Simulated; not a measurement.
## CH$_{7}$N$_{2}$Si: one change and its effect

System: CH$_{7}$N$_{2}$Si, multiplicity 2.
Method of run A: UKS PBE-QIDH (frozen core)/def2-TZVPP.

The geometry comes from this level: PBE0-D4/def2-TZVP. Text and figures count atoms from 1; the logs count them from 0 in places.

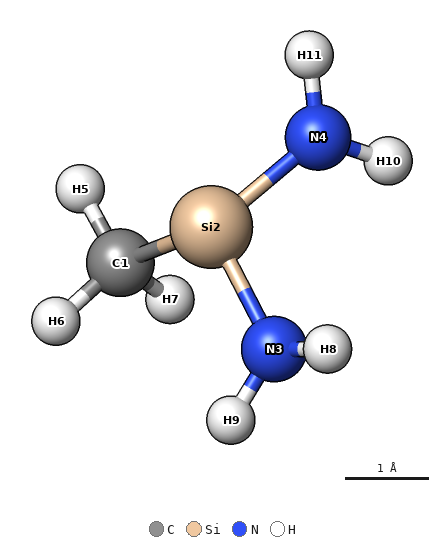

**Figure 1.** The input geometry (ball-and-stick view, seen at a tilt; atoms are numbered from 1 in the order of the input). Bond lengths as drawn: C–H 1.09 to 1.10 Å, C–Si 1.88 Å, H–N 1.00 to 1.01 Å and N–Si 1.72 to 1.73 Å.

### The input, run A
```yaml
crystal:
  periodic: [false, false, false]
  atoms:
    - {symbol: C, position_ang: [-0.710364, 1.378760, -0.267493]}
    - {symbol: Si, position_ang: [0.622290, 0.117127, 0.146768]}
    - {symbol: N, position_ang: [-0.026103, -0.840097, 1.428039]}
    - {symbol: N, position_ang: [1.024883, -1.009367, -1.082584]}
    - {symbol: H, position_ang: [-0.401198, 2.000570, -1.109847]}
    - {symbol: H, position_ang: [-0.908739, 2.038722, 0.581045]}
    - {symbol: H, position_ang: [-1.639957, 0.866570, -0.537710]}
    - {symbol: H, position_ang: [0.528092, -1.591426, 1.808374]}
    - {symbol: H, position_ang: [-0.576326, -0.399603, 2.148456]}
    - {symbol: H, position_ang: [0.441288, -1.800986, -1.304630]}
    - {symbol: H, position_ang: [1.711435, -0.817070, -1.789818]}
basis:
  gaussian: {orbitals: def2-TZVPP}
magnetization: {spin_polarized: true, initial_magnetization: 1}
hamiltonian: {xc: {name: PBE-QIDH}}
```

Hardware: 4 CPU threads, shared host.

### Output (run A)
```
Functional definition: PBE-QIDH
  parameter a = 3^(-1/3)
  parameter c = 1/3
  exchange = (1 - a)*pbe_x + a*exact_x
  correlation = (1 - c)*pbe_c + c*(mp2_os + mp2_ss)
1343 factors; integrals over basis functions are off by at most 8.9e-4 eV
mean field evaluation 1: about -11985.4599 eV, gradient 4.4e1 eV
mean field evaluation 2: about -11985.5841 eV, gradient 4.4e1 eV
mean field evaluation 4: about -11993.1983 eV, gradient 3.0e0 eV
mean field evaluation 8: about -11993.2785 eV, gradient 2.6e-1 eV
mean field evaluation 16: about -11993.2799 eV, gradient 1.0e-3 eV
mean field -11993.27985749 eV, -440.7449054258 hartree, gradient 3.5e-6 eV, S^2 0.753306; 0 other end points of the search recorded, 0 dependent functions left out
8 core orbitals not correlated: weight in the atoms' cores, before any rotation towards them, 1.000 or more for the frozen orbitals, at most 0.000 for the correlated occupied ones
reference -11993.27987048 eV, -440.7449059029 hartree; 13, 12 occupied and 212, 213 virtual orbitals, 1343 factors
second order -21.76690528 eV of doubles, -0.00000000 eV of singles
Total energy: -12000.53550557 eV, -441.0115455745 hartree
```

The input of run B differs as follows (lines with − go, lines with + come):
```diff
-hamiltonian: {xc: {name: PBE-QIDH}}
+hamiltonian: {xc: {name: B2PLYP}}
```

How does run B compare with run A?

The total energies belong to different methods, so their difference says nothing on which is more stable or more accurate. The functional changes from PBE-QIDH to B2PLYP.

### Output (run B)
```
Functional definition: B2PLYP
  parameter a = 0.53
  parameter c = 0.27
  exchange = (1 - a)*b88_x + a*exact_x
  correlation = (1 - c)*lyp_c + c*(mp2_os + mp2_ss)
1343 factors; integrals over basis functions are off by at most 8.9e-4 eV
mean field evaluation 1: about -11987.6445 eV, gradient 5.2e1 eV
mean field evaluation 2: about -11987.7423 eV, gradient 5.2e1 eV
mean field evaluation 4: about -11998.3701 eV, gradient 4.4e0 eV
mean field evaluation 8: about -11998.4821 eV, gradient 3.4e-1 eV
mean field evaluation 16: about -11998.4836 eV, gradient 9.7e-4 eV
mean field -11998.48357820 eV, -440.9361386345 hartree, gradient 5.2e-6 eV, S^2 0.753078; 0 other end points of the search recorded, 0 dependent functions left out
8 core orbitals not correlated: weight in the atoms' cores, before any rotation towards them, 1.000 or more for the frozen orbitals, at most 0.000 for the correlated occupied ones
reference -11998.48374551 eV, -440.9361447833 hartree; 13, 12 occupied and 212, 213 virtual orbitals, 1343 factors
second order -23.44772496 eV of doubles, -0.00000000 eV of singles
Total energy: -12004.81463125 eV, -441.1688005429 hartree
```

### The two runs side by side

| quantity | run A | run B |
| --- | --- | --- |
| outcome | converged | converged |
| total energy (hartree) | −441.011546 | −441.168801 |
| ⟨S²⟩ | 0.753 | 0.753 |
| basis functions | 233 | 233 |
| wall time (shared host) | 8.5 s | 8 s |
